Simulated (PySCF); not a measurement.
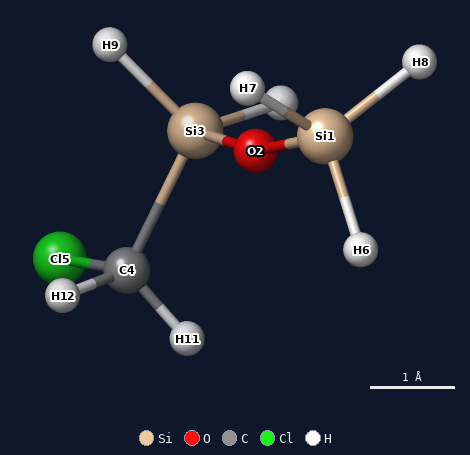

Fig. 1: The input geometry of the first run (ball-and-stick view, seen at a tilt; atoms are numbered from 1 in the order of the input).

## Two runs on CH₇ClOSi₂

System: CH₇ClOSi₂, SMILES [SiH3]O[SiH2]CCl.
Method of the first run: GIAO KT3/6-31G* NMR shielding, non-relativistic, gas phase (PySCF 2.14.0).

The geometry comes from this level: GFN2-xTB. Text and figures count atoms from 1; the logs count them from 0 in places.

Input, the first run:
```
{"job": {"kind": "nmr", "xc": "KT3", "basis": "6-31G*", "pop": false, "grid": 1}, "charge": 0, "multiplicity": 1}
Si     2.356152     0.008758     0.391681
O      0.788183    -0.061608    -0.030145
Si    -0.605346    -0.270027    -0.816868
C     -1.968854     0.272924     0.403697
Cl    -3.564849     0.047799    -0.357564
H      2.348598    -0.059257     1.850486
H      2.867864     1.278461    -0.117475
H      3.028528    -1.135125    -0.219346
H     -0.614305     0.595809    -1.991927
H     -0.755794    -1.686738    -1.133190
H     -1.976496    -0.316199     1.318633
H     -1.902482     1.324516     0.675992
```

The first line tells a small driver script what to run in PySCF; the rest is the geometry in Å.

Command:
```bash
OMP_NUM_THREADS=1 python <driver script> task.json out
```

Hardware: 1 CPU thread, shared host.

Output (the first run):
```
final grid: 46808 points
cycle   1  E = -1165.9018520304  dE =  3.669e-01  |g| = 8.867e-01  |ddm| = 3.192e+00
cycle   2  E = -1165.1745441017  dE =  7.273e-01  |g| = 2.017e+00  |ddm| = 2.715e+00
cycle   3  E = -1166.0522492197  dE = -8.777e-01  |g| = 1.661e-01  |ddm| = 2.271e+00
cycle   4  E = -1166.0588611805  dE = -6.612e-03  |g| = 8.416e-02  |ddm| = 3.491e-01
cycle   5  E = -1166.0609660058  dE = -2.105e-03  |g| = 1.594e-02  |ddm| = 1.164e-01
cycle   6  E = -1166.0610267416  dE = -6.074e-05  |g| = 7.329e-03  |ddm| = 2.550e-02
cycle   7  E = -1166.0610422627  dE = -1.552e-05  |g| = 1.047e-03  |ddm| = 9.197e-03
cycle   8  E = -1166.0610425531  dE = -2.904e-07  |g| = 1.686e-04  |ddm| = 1.282e-03
cycle   9  E = -1166.0610425618  dE = -8.640e-09  |g| = 2.494e-05  |ddm| = 2.577e-04
cycle  10  E = -1166.0610425620  dE = -1.933e-10  |g| = 1.054e-05  |ddm| = 5.152e-05
converged SCF energy = -1166.0610425620

GIAO shielding tensors (ppm)
atom      isotropic    diamagn.    paramagn.     s11        s22        s33       span
  0 Si     434.121     881.664    -447.543    398.956    401.241    502.167    103.211
  1 O      311.772     396.030     -84.258    239.232    331.753    364.331    125.099
  2 Si     427.151     880.981    -453.831    402.071    410.540    468.841     66.770
  3 C      165.074     252.623     -87.549    144.221    150.899    200.102     55.882
  4 Cl     964.689    1144.733    -180.044    849.695    932.168   1112.204    262.508
  5 H       27.244      30.368      -3.125     23.462     25.958     32.311      8.850
  6 H       27.158      29.883      -2.725     23.599     25.624     32.250      8.651
  7 H       27.146      29.576      -2.430     23.549     25.629     32.259      8.709
  8 H       27.418      30.253      -2.835     23.451     26.838     31.965      8.514
  9 H       27.411      30.253      -2.842     23.493     26.861     31.877      8.384
 10 H       29.776      30.748      -0.971     23.994     29.224     36.111     12.117
 11 H       29.774      30.717      -0.942     24.005     29.214     36.105     12.100
```

The input of the second run differs as follows (lines with − go, lines with + come):
```diff
-"basis": "6-31G*"
-"pop": false
-"grid": 1
+"basis": "cc-pVDZ"
+"pop": true
```

What does this change do to the results?

The total energy of the second run is 34.0 kcal/mol lower, which measures the change of settings and not a stability. The dipole moment goes from 2.31 to 2.03 D. Of all shieldings, the largest change is that of Si1, by +20.8 ppm. The SCF takes 15 iterations against 10. The basis functions go from 96 to 117.

Output (the second run):
```
coarse grid: 11384 points
cycle   1  E = -1165.9121812636  dE =  4.104e-01  |g| = 8.807e-01  |ddm| = 6.524e+00
cycle   2  E = -1165.1948961635  dE =  7.173e-01  |g| = 2.011e+00  |ddm| = 3.749e+00
cycle   3  E = -1166.0592591903  dE = -8.644e-01  |g| = 1.726e-01  |ddm| = 2.659e+00
cycle   4  E = -1166.0666460158  dE = -7.387e-03  |g| = 8.073e-02  |ddm| = 5.757e-01
cycle   5  E = -1166.0685623757  dE = -1.916e-03  |g| = 1.456e-02  |ddm| = 2.071e-01
cycle   6  E = -1166.0686123882  dE = -5.001e-05  |g| = 6.924e-03  |ddm| = 3.168e-02
cycle   7  E = -1166.0686258702  dE = -1.348e-05  |g| = 1.242e-03  |ddm| = 1.349e-02
cycle   8  E = -1166.0686262765  dE = -4.062e-07  |g| = 1.963e-04  |ddm| = 2.867e-03
final grid: 95624 points
cycle   9  E = -1166.1152065987  dE = -1.750e-05  |g| = 1.652e-02  |ddm| = 8.639e-02
cycle  10  E = -1166.1150638670  dE =  1.427e-04  |g| = 3.083e-02  |ddm| = 7.214e-02
cycle  11  E = -1166.1152633943  dE = -1.995e-04  |g| = 3.421e-03  |ddm| = 4.411e-02
cycle  12  E = -1166.1152662601  dE = -2.866e-06  |g| = 4.758e-04  |ddm| = 7.607e-03
cycle  13  E = -1166.1152663267  dE = -6.665e-08  |g| = 1.579e-04  |ddm| = 1.132e-03
cycle  14  E = -1166.1152663332  dE = -6.532e-09  |g| = 3.443e-05  |ddm| = 2.964e-04
cycle  15  E = -1166.1152663336  dE = -3.593e-10  |g| = 3.703e-06  |ddm| = 8.826e-05
converged SCF energy = -1166.1152663336

GIAO shielding tensors (ppm)
atom      isotropic    diamagn.    paramagn.     s11        s22        s33       span
  0 Si     454.929     881.278    -426.350    418.078    421.890    524.818    106.740
  1 O      320.962     385.926     -64.964    245.542    344.390    372.954    127.413
  2 Si     446.251     881.374    -435.123    423.821    425.619    489.315     65.494
  3 C      164.326     244.488     -80.162    140.859    149.154    202.964     62.106
  4 Cl     969.829    1145.123    -175.294    858.787    937.065   1113.635    254.847
  5 H       26.710      30.378      -3.668     22.804     25.420     31.907      9.103
  6 H       26.663      29.958      -3.295     22.996     25.127     31.867      8.871
  7 H       26.667      29.702      -3.034     23.012     25.119     31.872      8.860
  8 H       26.922      30.439      -3.517     22.982     26.290     31.494      8.512
  9 H       26.922      30.441      -3.519     23.015     26.321     31.430      8.415
 10 H       28.694      30.266      -1.572     23.065     28.171     34.845     11.780
 11 H       28.702      30.236      -1.534     23.089     28.160     34.856     11.767
```

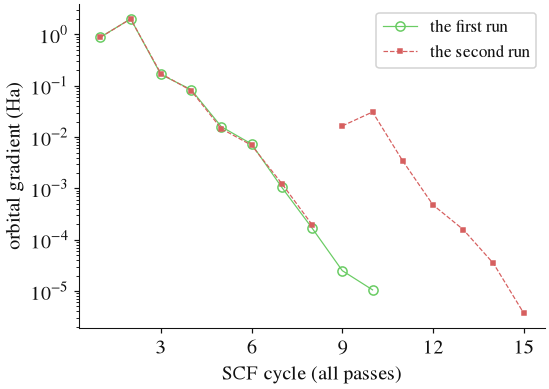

Fig. 2: Convergence of the two runs: orbital gradient against the SCF cycle. A break in a curve parts two SCF passes (coarse and final grid). The first run takes 10 cycles in all, and the second run takes 15.

The two runs side by side:

| quantity | the first run | the second run |
| --- | --- | --- |
| outcome | converged | converged |
| total energy (hartree) | −1166.061043 | −1166.115266 |
| HOMO (eV) | −6.59 | −6.59 |
| LUMO (eV) | −0.86 | −0.85 |
| dipole moment (D) | 2.31 | 2.03 |
| shielding of Si1 (ppm) | 434.1 | 454.9 |
| shielding of O2 (ppm) | 311.8 | 321.0 |
| shielding of Si3 (ppm) | 427.2 | 446.3 |
| shielding of C4 (ppm) | 165.1 | 164.3 |
| shielding of Cl5 (ppm) | 964.7 | 969.8 |
| shielding of H11 (ppm) | 29.8 | 28.7 |
| shielding of H12 (ppm) | 29.8 | 28.7 |
| SCF iterations | 10 | 15 |
| basis functions | 96 | 117 |
| wall time (shared host) | 18 s | 46 s |
